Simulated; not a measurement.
# A thicker film of LiF (001) from two thinner ones

In a field along its normal an insulating film takes a dipole p. Written as a length, p/(ε₀AE), it should grow by 1 − 1/ε for each ångström added.

Set-up. Plane waves with PAW datasets (the program's set soft_2), PBEsol; rocksalt films relaxed at a bulk in-plane lattice constant near the measured one, then held in weak fields of both signs with a dipole correction (A is the cell's area, E the outer field).

```
    run  distance between the outer atoms (Å)  p/(ε₀AE) (Å)
3 units                                 4.027         3.461
5 units                                 8.020         5.533
8 units                                14.007             ?
```

**Question.** What value belongs in the row marked “?”, and how far can the other rows tell?

Two rows fix a line: slope = (5.533 − 3.461) / (8.020 − 4.027) = 0.5189, intercept 1.3714. That slope means ε = 1/(1 − 0.5189) = 2.08. At 14.007 it gives 0.5189 × 14.007 + 1.3714 = 8.640 Å, beyond the rows fitted. Rounding of the rows alone allows about ±0.003 Å there; two rows can't show whether the line holds.

The run itself gives 8.645 Å: a miss of +0.005 Å, or 0.1 % of the value. The length is met to within 1 %, though ε is more sensitive than the length: the two thickest films give ε = 2.08.

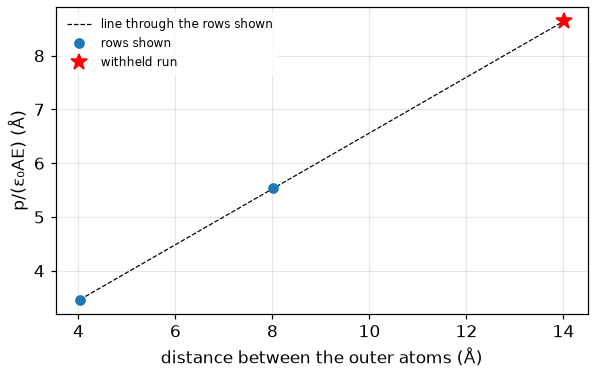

The fit and the withheld run.

Caveats: This is the electronic response alone. A unit is one step of the cut along the normal (a plane, a pair of planes or a cell), and the layers relax along it, away from their bulk spacing where the functional's lattice constant differs from the one held.

Wall times in the study that this comes from, which may hold more runs than are used here (PBEsol, LiF, k-mesh 10×10×1, cutoff 420 eV), all on 4 threads of Arm Neoverse V1, shared host:

| run | atoms | runs | wall time |
| --- | --- | --- | --- |
| relaxation of atoms | 6 | 3 | 7.4 to 8.4 s each |
| SCF | 6 | 3 | 2.8 to 3.1 s each |
| relaxation of atoms | 10 | 3 | 12 to 14 s each |
| SCF | 10 | 3 | 4.8 to 5.3 s each |
| relaxation of atoms | 16 | 3 | 26 to 32 s each |
| SCF and DOS | 16 | 1 | 11 s |
| SCF | 16 | 2 | 12 s each |

[Logs are printed without paths, hosts, clocks, repeated set-up lines and the standing remarks that a program may print on its own settings, such as how far it seeks lower states.]
